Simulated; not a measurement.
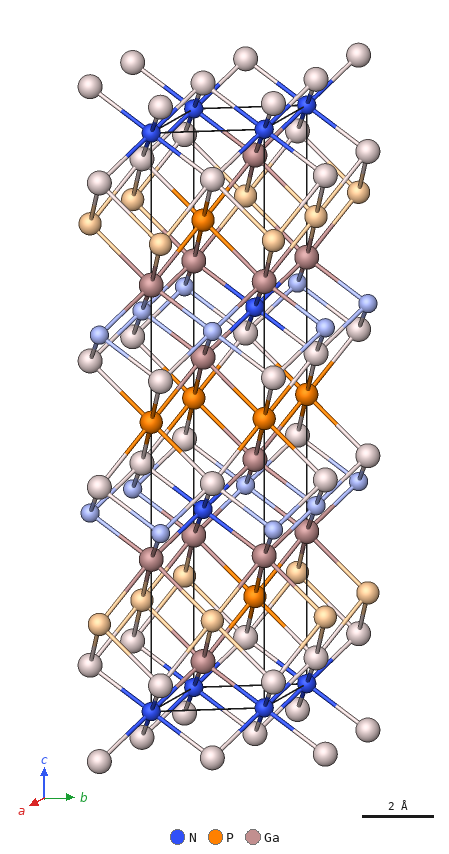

View slightly off an axis, drawn as a ball-and-stick model. The edges of the conventional unit cell are marked. The bonded neighbours beyond the faces are included, in fainter colours.

Ga2PN, space group R-3m (No. 166), a = 3.253 Å, b = 3.253 Å, c = 16.940 Å, α = 90.00°, β = 90.00°, γ = 120.00°. The structure comes from a structure type filled with these elements by a generator (whether the compound takes this form wasn't checked). Earlier steps of the study may have refined or changed the cell and positions. It was run through an electronic-structure code as a DFT input.

This one geometry was computed with an electronic-structure code (DFT, plane waves, PAW) at three levels of theory: PBE with spin-orbit coupling, PBE and r2SCAN. It was relaxed beforehand with r2SCAN.

Q: Which level gives the highest pressure at this volume, and what does that say about its equilibrium volume?

A: Highest: PBE with spin-orbit coupling (4.5 GPa) and PBE (4.5 GPa), which points to the largest equilibrium volume. Lowest, with the smallest volume: r2SCAN (0.2 GPa). Levels within 0.5 GPa of each other can't be told apart.

Q: How does the band gap change with the level of theory?

A: All levels give a metal.

Q: Collect the results in a table.

A:
| level | cutoff (eV) | k-mesh of the run's cell | gap (eV) | pressure (GPa) |
| --- | --- | --- | --- | --- |
| PBE with spin-orbit coupling | 420 | 10×10×10 | metal | 4.5 |
| PBE | 420 | 10×10×10 | metal | 4.5 |
| r2SCAN | 500 | 10×10×10 | metal | 0.2 |

Gaps are taken on the k-mesh, the band path or extra points of each run.

Cost: 3 timed runs behind this (inputs of 4 atoms) took 2 to 11 s of wall time each, on 2 threads (processor not recorded). Of these: PBE band structure, 2 s; r2SCAN single point, 4.6 s. Launch command: `dft run input.yaml --threads 2 --pin off --max-ram 2211MiB --backend cpu --events-out ev --progress --plain --runs-dir out`. Each time covers all that its run computed. The program was a development build.
